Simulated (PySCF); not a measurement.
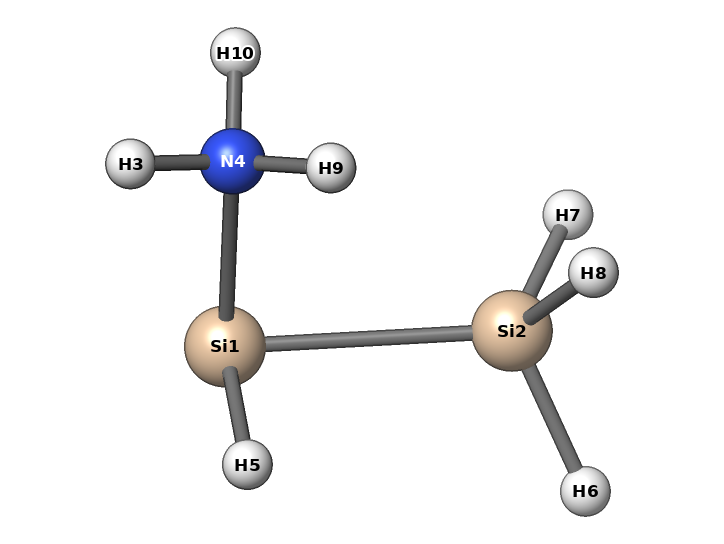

Atoms carry their numbers in the input. The geometry was computed by an optimisation with PBE0-D4/def2-TZVP. No frequency run is at hand to confirm it as a minimum.

Q: What is the geometry at N4?

A: N4 has 4 neighbours (Si1 at 2.04, H3 at 1.01, H9 at 1.02, H10 at 1.01 Å); the arrangement is tetrahedral.

Q: What is the geometry at Si2?

A: Si2 has 4 neighbours (Si1 at 2.38, H6 at 1.49, H7 at 1.50, H8 at 1.51 Å); the arrangement is tetrahedral.

Q: How are the neighbours of atom 1 arranged?

A: Si1 has 3 neighbours (Si2 at 2.38, N4 at 2.04, H5 at 1.53 Å); the arrangement is trigonal pyramidal.

Run time: a run of the PBE0-D4/def2-TZVP calculation behind this (10 atoms in its input) took 4.5 min on 4 threads of Arm Neoverse V1. The host was shared with other jobs.
